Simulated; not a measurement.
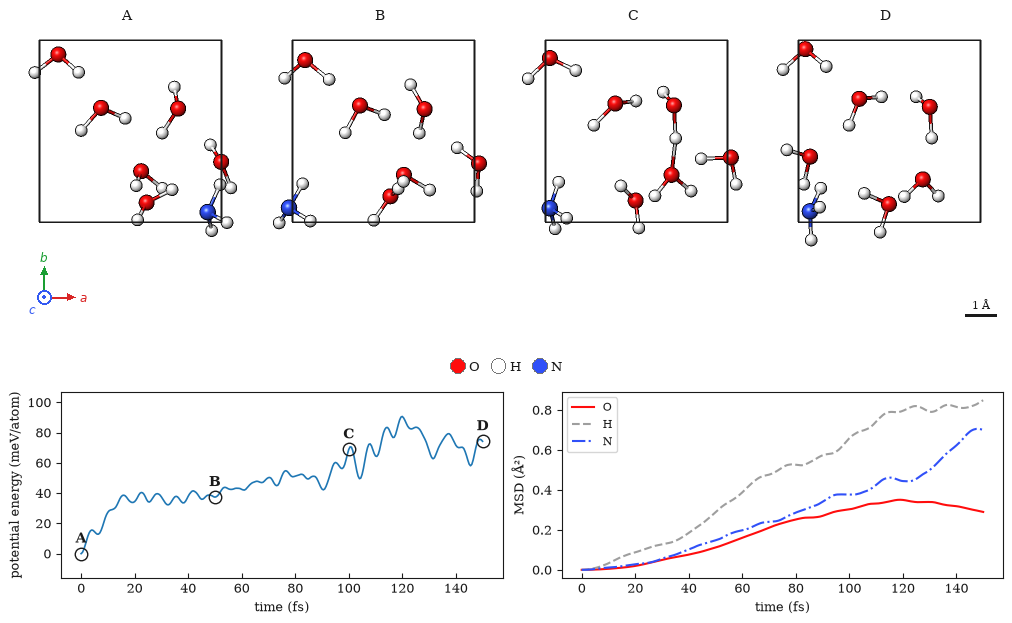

First-principles dynamics of a periodic cell with 6 H2O + 1 NH3 at 0.949 g/cm³, 150 fs long. Frames (A at 0 fs, B at 50 fs, C at 100 fs, D at 150 fs) and the history of the run. A ball-and-stick model of the simulation cell, seen along the c axis. Atoms that leave the cell re-enter on the other side.

These are results of DFT PBEsol, scalar-relativistic, plane waves, PAW, not measurements. Settings: plane-wave cutoff 420 eV; k-point mesh 1 × 1 × 1; Fermi-Dirac smearing 0.02 eV; Langevin thermostat (NVT); set temperature 500 K; time step 0.5 fs; H given the mass 2.014 u; friction 0.02 per fs.

Input file:
```yaml
crystal:
  lattice:
    - [6.02765, 0.0, 0.0]
    - [0.0, 6.02765, 0.0]
    - [0.0, 0.0, 6.02765]
  atoms:
    - { symbol: O, position: [0.0992125, 0.91704838, 0.2539887] }
    - { symbol: H, position: [0.2109129, 0.81875671, 0.32990809] }
    - { symbol: H, position: [-0.02971823, 0.81787051, 0.23789971] }
    - { symbol: O, position: [0.33428997, 0.62355032, 0.47808397] }
    - { symbol: H, position: [0.22484579, 0.49918466, 0.46744628] }
    - { symbol: H, position: [0.4670666, 0.5657306, 0.40504683] }
    - { symbol: O, position: [0.75767104, 0.61957509, 0.12734861] }
    - { symbol: H, position: [0.67019411, 0.48525631, 0.06357717] }
    - { symbol: H, position: [0.73696549, 0.73801952, 0.01948549] }
    - { symbol: O, position: [0.58468322, 0.1028712, 0.39889697] }
    - { symbol: H, position: [0.53477465, 0.00782687, 0.51925402] }
    - { symbol: H, position: [0.72410704, 0.17401746, 0.44694436] }
    - { symbol: O, position: [0.99445236, 0.32659949, 0.40034115] }
    - { symbol: H, position: [0.9353223, 0.41979341, 0.27911895] }
    - { symbol: H, position: [1.04780367, 0.1836083, 0.33228144] }
    - { symbol: O, position: [0.55439935, 0.27542683, 0.99035089] }
    - { symbol: H, position: [0.67108078, 0.18151877, 0.9167434] }
    - { symbol: H, position: [0.52786543, 0.19614336, 1.13191504] }
    - { symbol: "N", position: [-0.07984906, 0.0507275, 0.8131556] }
    - { symbol: H, position: [-0.01202676, 0.20084385, 0.76332998] }
    - { symbol: H, position: [0.02651502, -0.00718951, 0.93583413] }
    - { symbol: H, position: [-0.05812437, -0.05121035, 0.67670282] }
basis:
  ecutwfc: 420.0
kpoints:
  mp_grid: { grid: [1, 1, 1] }
hamiltonian:
  xc: pbesol
scf:
  occupations: { method: fermi_dirac, width: 0.02 }
  lower_state_search: "off"
md:
  timestep: 0.5
  n_steps: 300
  ensemble: nvt_langevin
  temperature: 500.0
  initial_velocities: maxwell_boltzmann
  seed: 393841
  friction: 0.02
  masses: [{ species: H, mass: 2.014 }]
```

Launched with:
```bash
dft run input.yaml --threads 1 --pin off --max-ram 3072MiB --backend cpu --events-out ev --progress --plain --runs-dir out
```

Describe the run.

Answer. In the second half of the run the atoms are, in the root-mean-square, this far from where they began (common drift taken out): H 0.84 Å, N 0.67 Å, O 0.55 Å. The heavy atoms stay within a fraction of a molecule's size of their starting places; so short a run doesn't tell a liquid from a solid. The mean temperature in the second half is 500 K (standard deviation 71 K). The potential energy still changes at the end, so equilibrium isn't shown. The potential energy in the second half lies on average 65.9 meV per atom above the first frame.

Limits of the set-up: masses were changed (H 2.014 u), which shifts the vibrations; the periodic images lie only 6.0 Å apart, so the values are limited by the cell's size.

Cost: 4.7 min on 1 thread of Arm Neoverse V2, on a shared host, peak memory 0.33 GiB.
